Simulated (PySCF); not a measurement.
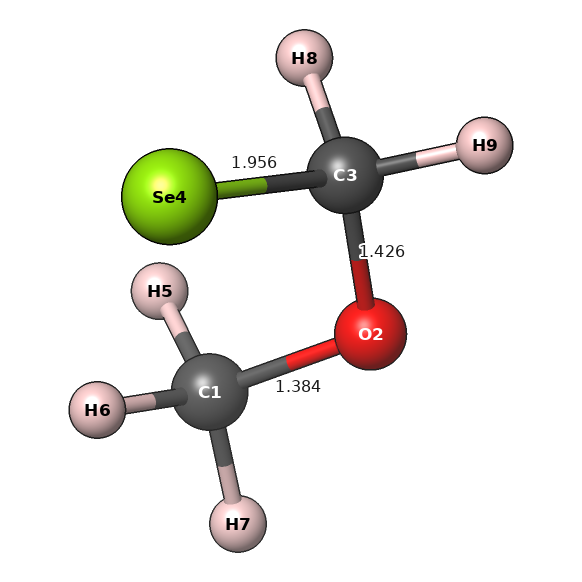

Bond lengths are marked in Å; every bond is drawn as one stick. The species has charge −1 and is a spin singlet. Computed geometry: PBE0-D3(BJ)/def2-SVP optimisation. No frequency run is at hand to confirm it as a minimum.

Assign a bond order to each marked bond.

Answer. C1–O2 single; O2–C3 single; C3–Se4 single. This is one Lewis structure.

Write the SMILES.

Answer. COC[Se-]

Time and hardware: the PBE0-D3(BJ)/def2-SVP geometry optimisation behind this (9 atoms in its input) took 13 s on one thread (processor not recorded).
